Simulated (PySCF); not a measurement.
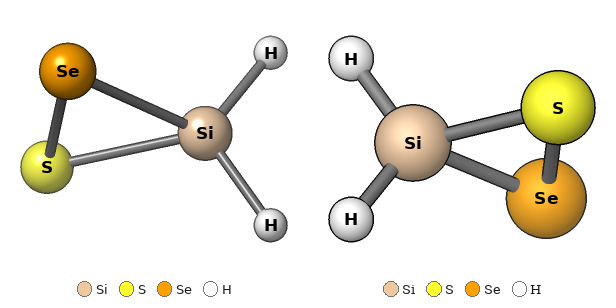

The same structure drawn twice, from different directions.

The computed structure is the end point of a PBE0-D4/def2-TZVP optimisation. No frequency run is at hand to confirm it as a minimum.

**What is the molecular formula?**

H2SSeSi, 5 atoms: 2 hydrogen, 1 sulfur, 1 selenium and 1 silicon.

**What is the point group of this geometry?**

Cs.

**What is its SMILES?**

[SiH2]1S[Se]1

**How many sets of symmetry-equivalent atoms are there?**

4: 1 Si, 1 S, 1 Se, 2 H.

The PBE0-D4/def2-TZVP relaxation behind this (5 atoms in its input) needed 57 s of wall time on 2 threads of AMD EPYC 9B45. The host was shared with other jobs.
